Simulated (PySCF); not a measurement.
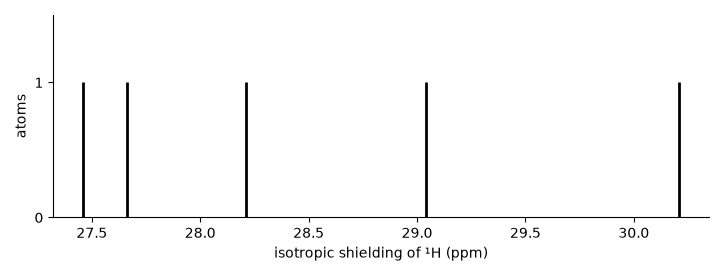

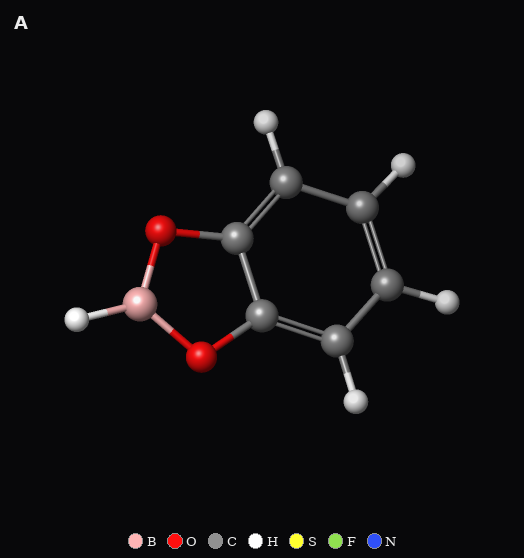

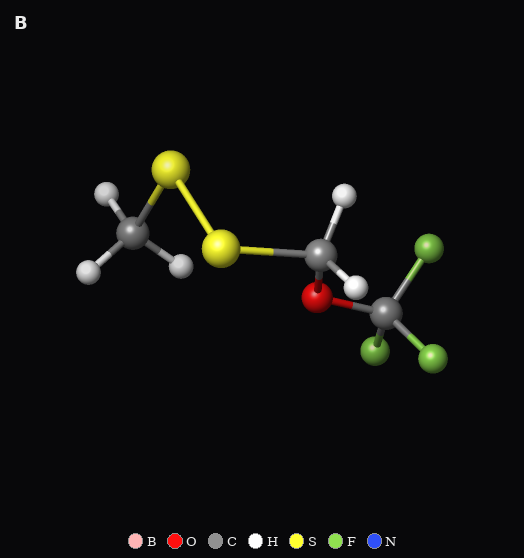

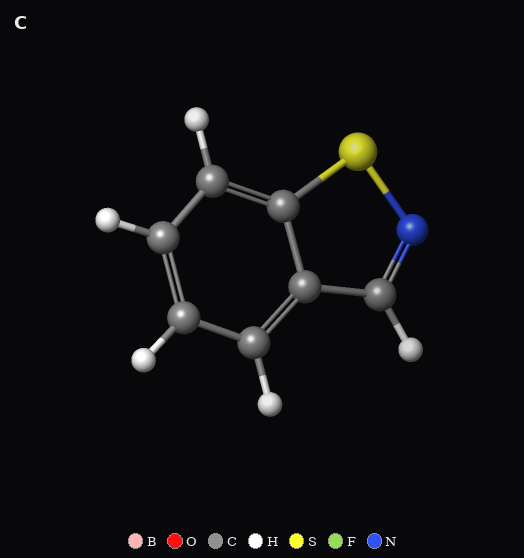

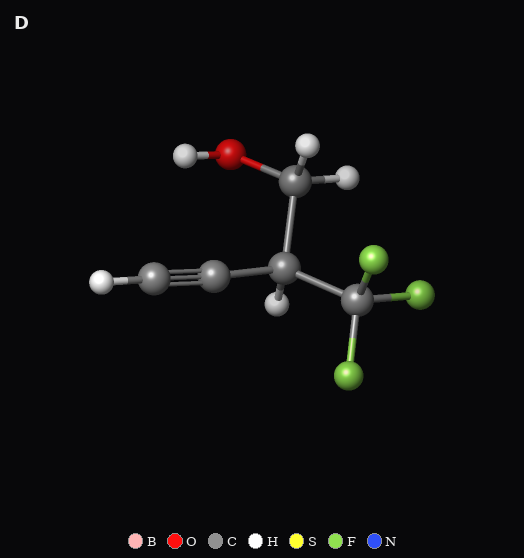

The sticks are computed shieldings of one of the molecules, for one fixed geometry (PBE0-D3(BJ)/def2-SVP) with near-equal lines merged to their mean. Low shielding means a high chemical shift. Method: GIAO PBE0/pcSseg-1 NMR shielding, non-relativistic, gas phase (PySCF 2.14.0).

Which molecule gives this pattern?

D, `C#C[C@@H](CO)C(F)(F)F`. Its 5 H atoms give lines at 27.46, 27.66, 28.21, 29.04, 30.21 ppm.

Timing: 4 timed runs behind this (PBE0/pcSseg-1 NMR shielding; inputs of 14 atoms) took 21 to 31 s of wall time each, on one thread (processor not recorded).
